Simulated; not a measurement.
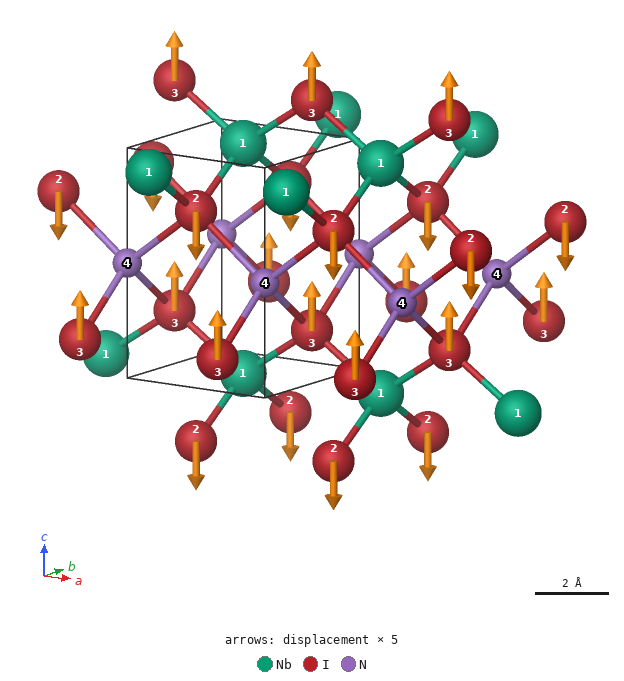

A relaxation of solid NbI2N (a generated structure, set up in P-4m2) (coarse preliminary run). The starting structure is drawn; orange arrows show the displacements (the part carried along by the change of the cell is left out), magnified 5 times.

A ball-and-stick model of the cell of the calculation, repeated 2 × 1 × 1 with one cell outlined, seen from a free direction.

The calculation used an electronic-structure code, DFT PBE, scalar-relativistic, plane waves, PAW.

Input file:
```yaml
crystal:
  lattice:
    - [4.58637566, 0.0, 0.0]
    - [0.0, 4.58637566, 0.0]
    - [0.0, 0.0, 6.47210479]
  atoms:
    - { symbol: Nb, position: [0.5, 0.5, 0.0] }
    - { symbol: I, position: [0.5, 0.0, 0.768475] }
    - { symbol: I, position: [0.0, 0.5, 0.231525] }
    - { symbol: "N", position: [0.0, 0.0, 0.5] }
basis:
  ecutwfc: 420
kpoints:
  mp_grid: { grid: [4, 4, 4] }
hamiltonian:
  xc: pbe
scf:
  occupations: { method: gaussian, width: 0.1 }
  lower_state_search: "off"
output:
  forces: true
  stress: true
  eigenvalues: true
relax:
  adjacent_minimum: "off"
  f_tol: 0.04
  max_steps: 70
  cell: { stress_tol: 0.4 }
```

Run as
```bash
dft run input.yaml --threads 1 --pin off --max-ram 2048MiB --backend cpu --events-out ev --progress --plain --runs-dir out
```

**Which element moves most?**

Iodine: up to 0.28 Å, against 0.00 Å for nitrogen.

**Describe the change and its energy.**

Over 8 accepted moves (9 points after the start) the energy falls by 337 meV per atom. Largest force component: 0.33 eV/Å at the start, 0.018 eV/Å at the end. Pressure: −4.61 GPa at the start and 0.05 GPa at the end. The SCF was repeated once at an unchanged geometry on a basis and grid sized afresh for the cell, which shifted the energy by 1.0 meV per atom at most. The largest moves relative to the cell, 0.28 Å, are those of I2 and I3. I2 goes along −c. N and Nb stay in place. Cell: a = b 4.586 → 3.665 Å (−20.1 %), c 6.472 → 7.337 Å (+13.4 %). Volume −27.6 %. Some distances before and after: I2–N4 2.877 → 2.494 Å, Nb1–I2 2.739 → 2.696 Å. Among the angles between lasting bonds that change: I2–Nb1–I2 113.7° → 85.7°, Nb1–I3–Nb1 113.7° → 85.7°, I2–Nb1–I3 107.4° → 122.5°. The space group stays P-4m2 (No. 115).

Cost: the PBE cell relaxation behind this (4 atoms in its input) took 59 s on one thread of AMD EPYC 7R13 (Zen 3), with a peak memory of 0.46 GiB. The host was shared, and the program was a development build.
